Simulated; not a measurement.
# Run report: SiHClF2, geometry relaxation

The run: geometry relaxation of SiHClF2, SMILES F[SiH](F)Cl. Method and program: wB97X-V/def2-SVP, RKS.

The geometry comes from this level: PBE0-D4/def2-TZVP. Figures and captions count atoms from 1; the log counts them from 0 in places.

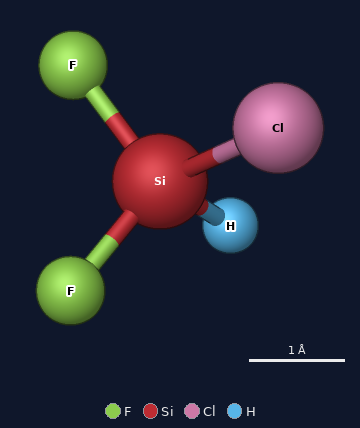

Fig. 1: The structure as given in the input (ball-and-stick view, seen at a tilt). Bond lengths as drawn: Cl–Si 2.02 Å, F–Si 1.58 Å and H–Si 1.46 Å.

## Summary

| quantity | value |
| --- | --- |
| outcome | converged |
| total energy | −949.571930 hartree |
| basis functions | 69 |
| largest force | 0.001 eV/Å |
| SCF solution under orbital rotations | stable |
| dipole moment | 1.36 D |
| hardware | 1 thread of Arm Neoverse V1, 24 GiB of memory available, shared host |
| wall time | 50 s |
| peak memory | 0.18 GiB |

## The input
```yaml
crystal:
  periodic: [false, false, false]
  atoms:
    - {symbol: F, position_ang: [-0.339600, -0.621400, 1.420100]}
    - {symbol: Si, position_ang: [0.095900, -0.000200, 0.037800]}
    - {symbol: F, position_ang: [-0.033500, 1.566800, 0.156500]}
    - {symbol: Cl, position_ang: [-1.157500, -0.656000, -1.401500]}
    - {symbol: H, position_ang: [1.484600, -0.363000, -0.254200]}
basis:
  gaussian:
    orbitals: def2-SVP
relax: {}
hamiltonian:
  xc: {name: wB97X-V}
```

Command:
```bash
dft run run.yaml --threads 1 --pin off --max-ram 3480MiB --events-out events.jsonl --progress --plain --runs-dir runs
```

## Log
```
The last accepted step is kept in runs//last_step.txt (removed where the run ends without a failure and the disk answers)
Functional definition: wB97X-V
  name "wB97X-V"
  parameter omega = 0.3/bohr
  parameter cx = 0.167
  parameter cx1 = 0.603
  parameter cx2 = 1.194
  parameter css0 = 0.556
  parameter css1 = -0.257
  parameter cos0 = 1.219
  parameter cos1 = -1.850
  parameter b = 6.0
  parameter c = 0.01
  exchange = spin_sum(e_x_unif_sr(omega)*poly(b97_u_x, 1 - cx, cx1, cx2)) + cx*exact_x_sr(omega) + exact_x_lr(omega)
  correlation = spin_sum(e_c_pw_same_spin*poly(b97_u_same, css0, css1))
      + integral(e_c_pw_opposite_spin*poly(b97_u_opposite, cos0, cos1)) + vv10(b, c)
670 factors; integrals over basis functions are off by at most 5.4e-4 eV
219 factors; integrals over basis functions are off by at most 4.7e-7 eV
mean field evaluation 1: about -25836.6051 eV, gradient 3.8e1 eV
mean field evaluation 2: about -25836.7348 eV, gradient 4.1e1 eV
mean field evaluation 4: about -25839.1272 eV, gradient 6.8e-1 eV
mean field evaluation 8: about -25839.1334 eV, gradient 4.1e-3 eV
mean field -25839.13338800 eV, -949.5706376153 hartree, gradient 2.5e-5 eV, S^2 0.000000; 0 other end points of the search recorded, 0 dependent functions left out
the calculation of the forces begins
reference -25839.13338683 eV, -949.5706375724 hartree; 25, 25 occupied and 44, 44 virtual orbitals, 670 factors
relax step   1: F+E_penalty+E_count = -25839.13338800 eV  Δ(F+E_penalty+E_count) = +0.000e0 eV  max|allowed force component| = 1.180e0 eV/Å  Δτ_max = 0.0000 Å  (25 SCF iters, accepted)
these checks for a lower state are left out or cut short: starts, cluster_reference, orbital_swaps, neighbouring_geometries, increment
670 factors; integrals over basis functions are off by at most 5.5e-4 eV
219 factors; integrals over basis functions are off by at most 4.8e-7 eV
mean field evaluation 16: about -25839.1503 eV, gradient 1.4e0 eV
mean field -25839.15865738 eV, -949.5715662480 hartree, gradient 3.6e-5 eV, S^2 0.000000; 0 other end points of the search recorded, 0 dependent functions left out
the calculation of the forces begins
reference -25839.15865622 eV, -949.5715662052 hartree; 25, 25 occupied and 44, 44 virtual orbitals, 670 factors
relax step   2: F+E_penalty+E_count = -25839.15865738 eV  Δ(F+E_penalty+E_count) = -2.527e-2 eV  max|allowed force component| = 6.271e-1 eV/Å  Δτ_max = 0.0127 Å  (27 SCF iters, accepted)
these checks for a lower state are left out or cut short: starts, cluster_reference, orbital_swaps, neighbouring_geometries, increment
670 factors; integrals over basis functions are off by at most 5.6e-4 eV
219 factors; integrals over basis functions are off by at most 4.8e-7 eV
mean field -25839.16838988 eV, -949.5719239108 hartree, gradient 3.8e-5 eV, S^2 0.000000; 0 other end points of the search recorded, 0 dependent functions left out
the calculation of the forces begins
reference -25839.16838872 eV, -949.5719238682 hartree; 25, 25 occupied and 44, 44 virtual orbitals, 670 factors
relax step   3: F+E_penalty+E_count = -25839.16838988 eV  Δ(F+E_penalty+E_count) = -9.733e-3 eV  max|allowed force component| = 8.515e-2 eV/Å  Δτ_max = 0.0128 Å  (27 SCF iters, accepted)
these checks for a lower state are left out or cut short: starts, cluster_reference, orbital_swaps, neighbouring_geometries, increment
670 factors; integrals over basis functions are off by at most 5.6e-4 eV
219 factors; integrals over basis functions are off by at most 4.8e-7 eV
mean field -25839.16848071 eV, -949.5719272488 hartree, gradient 1.0e-5 eV, S^2 0.000000; 0 other end points of the search recorded, 0 dependent functions left out
the calculation of the forces begins
reference -25839.16847955 eV, -949.5719272061 hartree; 25, 25 occupied and 44, 44 virtual orbitals, 670 factors
relax step   4: F+E_penalty+E_count = -25839.16848071 eV  Δ(F+E_penalty+E_count) = -9.083e-5 eV  max|allowed force component| = 3.034e-2 eV/Å  Δτ_max = 0.0036 Å  (24 SCF iters, accepted)
these checks for a lower state are left out or cut short: starts, cluster_reference, orbital_swaps, neighbouring_geometries, increment
670 factors; integrals over basis functions are off by at most 5.6e-4 eV
219 factors; integrals over basis functions are off by at most 4.8e-7 eV
mean field evaluation 32: about -25839.1636 eV, gradient 1.9e-1 eV
mean field -25839.16854209 eV, -949.5719295044 hartree, gradient 1.2e-5 eV, S^2 0.000000; 0 other end points of the search recorded, 0 dependent functions left out
the calculation of the forces begins
reference -25839.16854093 eV, -949.5719294617 hartree; 25, 25 occupied and 44, 44 virtual orbitals, 670 factors
relax step   5: F+E_penalty+E_count = -25839.16854209 eV  Δ(F+E_penalty+E_count) = -6.138e-5 eV  max|allowed force component| = 1.213e-2 eV/Å  Δτ_max = 0.0028 Å  (24 SCF iters, accepted)
these checks for a lower state are left out or cut short: starts, cluster_reference, orbital_swaps, neighbouring_geometries, increment
670 factors; integrals over basis functions are off by at most 5.6e-4 eV
219 factors; integrals over basis functions are off by at most 4.8e-7 eV
mean field -25839.16855040 eV, -949.5719298099 hartree, gradient 2.5e-5 eV, S^2 0.000000; 0 other end points of the search recorded, 0 dependent functions left out
the calculation of the forces begins
reference -25839.16854924 eV, -949.5719297672 hartree; 25, 25 occupied and 44, 44 virtual orbitals, 670 factors
relax step   6: F+E_penalty+E_count = -25839.16855040 eV  Δ(F+E_penalty+E_count) = -8.313e-6 eV  max|allowed force component| = 1.005e-3 eV/Å  Δτ_max = 0.0006 Å  (20 SCF iters, accepted)
```

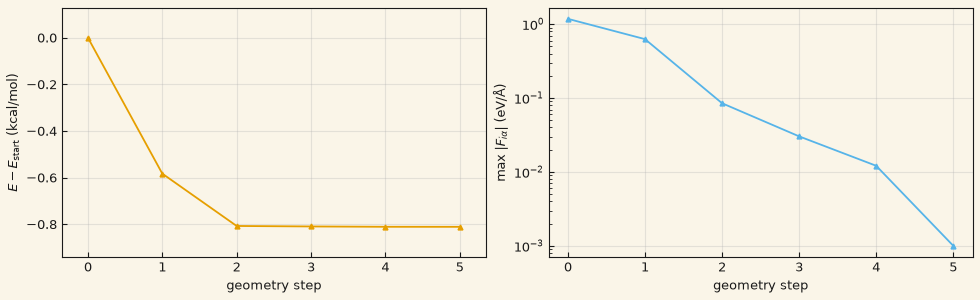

Fig. 2: Progress of the relaxation, step by step (the first geometry is step 0 here and step 1 in the log).

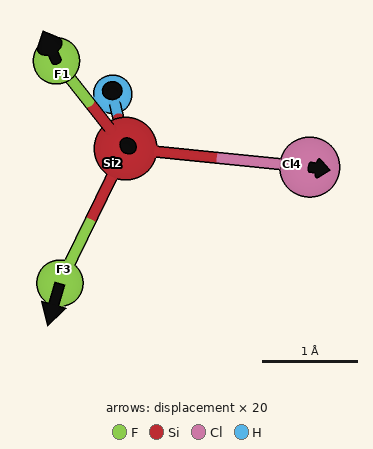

Fig. 3: The starting structure with the displacements as black arrows, magnified 20 times (ball-and-stick view, seen at a tilt). The two geometries are laid on each other by the best rigid fit. The largest moves after the best rigid fit, 0.024 Å, are those of F1 and F3. By element the largest moves are F 0.024 Å, H 0.012 Å, Cl 0.012 Å, Si 0.010 Å. Distances before and after: F1–Si2 1.577 → 1.605 Å, Si2–Cl4 2.018 → 2.029 Å. The energy falls by 0.81 kcal/mol in 5 geometry steps. Largest force component: 1.2 eV/Å at the start, 0.001 eV/Å at the end. (Atoms are counted from 1 in the order of the input.)

```
670 factors; integrals over basis functions are off by at most 5.6e-4 eV
219 factors; integrals over basis functions are off by at most 4.8e-7 eV
mean field -25839.16855040 eV, -949.5719298099 hartree, gradient 2.5e-5 eV, S^2 0.000000; 1 other end points of the search recorded, 0 dependent functions left out
the calculation of the forces begins
reference -25839.16854924 eV, -949.5719297672 hartree; 25, 25 occupied and 44, 44 virtual orbitals, 670 factors
Total energy: -25839.16854924 eV, -949.5719297672 hartree
Atom 0 at    -0.347260    -0.634283     1.438669 Å, force     0.000243    -0.001005    -0.000081 eV/Å
Atom 1 at     0.103056    -0.004242     0.032499 Å, force     0.000180    -0.000038    -0.000022 eV/Å
Atom 2 at    -0.036093     1.590413     0.154010 Å, force     0.000435     0.000361    -0.000870 eV/Å
Atom 3 at    -1.165911    -0.659403    -1.409436 Å, force    -0.000819     0.000098    -0.000028 eV/Å
Atom 4 at     1.496108    -0.366284    -0.257042 Å, force    -0.000039     0.000583     0.001001 eV/Å
Dipole moment:     0.239454    -0.099794    -0.114817 e Å
```

## Trajectory as extended XYZ (Å, eV, eV/Å), 6 frames, from step=1 to step=6
```
5
Properties=species:S:1:pos:R:3:forces:R:3 step=1 energy=-25839.13339
F    -0.3396   -0.6214    1.4201   -0.3485  -0.4797   1.0296
Si    0.0959   -0.0002    0.0378    0.5808  -0.5788  -0.8625
F    -0.0335    1.5668    0.1565   -0.1164   1.1801   0.0711
Cl   -1.1575   -0.6560   -1.4015   -0.2055  -0.0943  -0.2129
H     1.4846   -0.3630   -0.2542    0.0895  -0.0274  -0.0253
5
Properties=species:S:1:pos:R:3:forces:R:3 step=2 energy=-25839.15866
F    -0.3437   -0.6277    1.4290   -0.1773  -0.2501   0.5445
Si    0.1019   -0.0009    0.0380    0.1888  -0.3883  -0.6271
F    -0.0352    1.5783    0.1551   -0.0556   0.6208   0.0415
Cl   -1.1672   -0.6590   -1.4090    0.0391   0.0206   0.0452
H     1.4941   -0.3644   -0.2544    0.0050  -0.0031  -0.0040
5
Properties=species:S:1:pos:R:3:forces:R:3 step=3 energy=-25839.16839
F    -0.3480   -0.6355    1.4382   -0.0048  -0.0037   0.0427
Si    0.1035   -0.0029    0.0350    0.0064  -0.0501  -0.0852
F    -0.0366    1.5908    0.1527    0.0012   0.0392   0.0179
Cl   -1.1646   -0.6591   -1.4086    0.0025   0.0042   0.0078
H     1.4956   -0.3671   -0.2586   -0.0053   0.0104   0.0167
5
Properties=species:S:1:pos:R:3:forces:R:3 step=4 energy=-25839.16848
F    -0.3459   -0.6334    1.4391   -0.0119  -0.0086   0.0019
Si    0.1022   -0.0044    0.0320   -0.0103   0.0042   0.0048
F    -0.0348    1.5901    0.1551   -0.0095   0.0082  -0.0078
Cl   -1.1656   -0.6604   -1.4110    0.0013   0.0064   0.0113
H     1.4940   -0.3657   -0.2566    0.0303  -0.0102  -0.0103
5
Properties=species:S:1:pos:R:3:forces:R:3 step=5 energy=-25839.16854
F    -0.3476   -0.6341    1.4388    0.0053   0.0009  -0.0072
Si    0.1035   -0.0043    0.0325   -0.0121   0.0016  -0.0002
F    -0.0364    1.5905    0.1542    0.0041  -0.0077  -0.0023
Cl   -1.1662   -0.6594   -1.4095    0.0070   0.0029   0.0067
H     1.4966   -0.3665   -0.2573   -0.0042   0.0023   0.0029
5
Properties=species:S:1:pos:R:3:forces:R:3 step=6 energy=-25839.16855
F    -0.3473   -0.6343    1.4387    0.0002  -0.0010  -0.0001
Si    0.1031   -0.0042    0.0325    0.0002   0.0000   0.0000
F    -0.0361    1.5904    0.1540    0.0004   0.0004  -0.0009
Cl   -1.1659   -0.6594   -1.4094   -0.0008   0.0001   0.0000
H     1.4961   -0.3663   -0.2570    0.0000   0.0006   0.0010
```

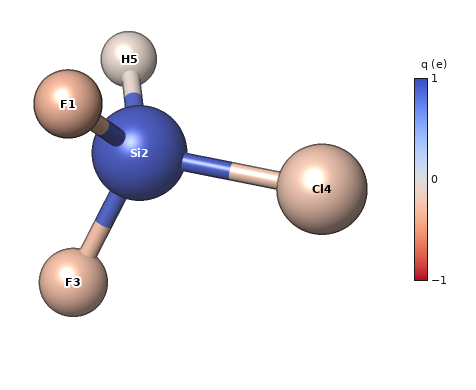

Fig. 4: Mulliken charges, as the colour of each atom (ball-and-stick view, seen at a tilt; atoms are numbered from 1 in the order of the input). By element: F −0.32, Si +0.97, Cl −0.23 and H −0.10 e.
